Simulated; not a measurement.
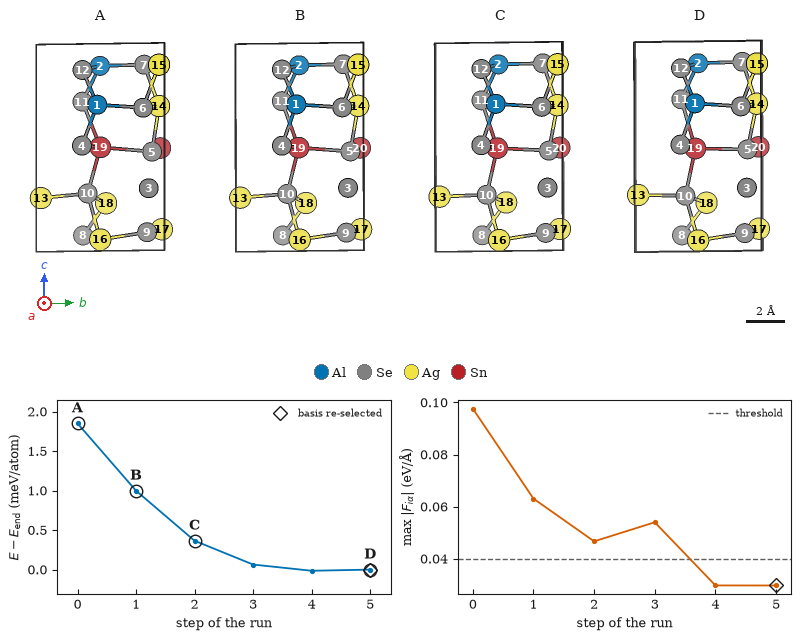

Frames of a relaxation of solid AlAg3SnSe5 (a generated structure, set up in P1) (coarse preliminary run), marked on the history of the run. The picture is a ball-and-stick view of the cell of the calculation (origin shifted), seen along the a axis.

Case: elements placed on the zinc blende lattice at random, relaxed further on a centred mesh.

The calculation used an electronic-structure code, DFT PBE, scalar-relativistic, plane waves, PAW. Set-up: plane-wave cutoff 420 eV; k-point mesh 3 × 3 × 2; occupations gaussian; smearing width 0.1 eV; no spin polarisation; cell and atoms relaxed; force threshold 0.04 eV/Å; at most 25 steps.

**Describe the path.**

The energy falls by 1.9 meV per atom in 4 accepted moves (5 points after the start). Largest force component: 0.098 eV/Å at the start, 0.03 eV/Å at the end. Pressure: −0.01 GPa at the start and 0.01 GPa at the end. The SCF was repeated once at an unchanged geometry on a basis and grid sized afresh for the cell, which shifted the energy by less than 0.05 meV per atom at most. Sn19 moves most relative to the cell: 0.23 Å roughly along [0 −2 −1]. Largest moves by element: Sn 0.23 Å, Ag 0.21 Å, Se 0.15 Å, Al 0.03 Å. Cell: a 7.290 → 7.228 Å (−0.9 %), b 7.177 → 7.072 Å (−1.5 %), c 11.597 → 11.717 Å (+1.0 %), α 84.4° → 84.9°, β 72.9° → 73.6°, γ 73.0° → 74.1°. Volume −0.4 %. Among the contacts that change: Se5–Ag13 2.775 → 2.690 Å, Se11–Sn19 2.996 → 3.048 Å, Se12–Ag15 2.795 → 2.748 Å, Se3–Ag13 2.667 → 2.709 Å. Among the angles between lasting bonds that change: Ag13–Se10–Sn19 112.6° → 103.1°, Se9–Ag13–Se10 127.6° → 118.2°, Se5–Ag13–Se9 109.7° → 118.7°. The space group stays P1 (No. 1). From step 0 to 1: Sn19 moves most (0.07 Å), volume −0.1 %, energy −0.9 meV per atom. From step 1 to 2: Sn19 moves most (0.07 Å), volume −0.1 %, energy −0.6 meV per atom. From step 2 to 5: Ag13 moves most (0.12 Å), volume −0.1 %, energy −0.4 meV per atom.

| step | E − E(0), meV/atom | largest force component, eV/Å | pressure, GPa | volume, Å³/atom | note |
| --- | --- | --- | --- | --- | --- |
| 0 | 0.00 | 0.0976 | -0.01 | 27.731 |  |
| 1 | -0.85 | 0.0631 | -0.02 | 27.690 |  |
| 2 | -1.48 | 0.0467 | -0.02 | 27.661 |  |
| 3 | -1.79 | 0.0540 | -0.01 | 27.632 |  |
| 4 | -1.86 | 0.0298 | 0.01 | 27.631 |  |
| 5 | -1.85 | 0.0297 | 0.01 | 27.631 | same geometry, new basis |

Run time: the PBE cell relaxation behind this (20 atoms in its input) needed 64 s (wall time) on 4 threads of AMD EPYC 9R45 (Zen 5), with a peak memory of 2.6 GiB. The command was `dft run input.yaml --threads 4 --pin off --max-ram 9216MiB --backend cpu --events-out ev --progress --plain --runs-dir out`. The host was shared with other jobs. The program was a development build.
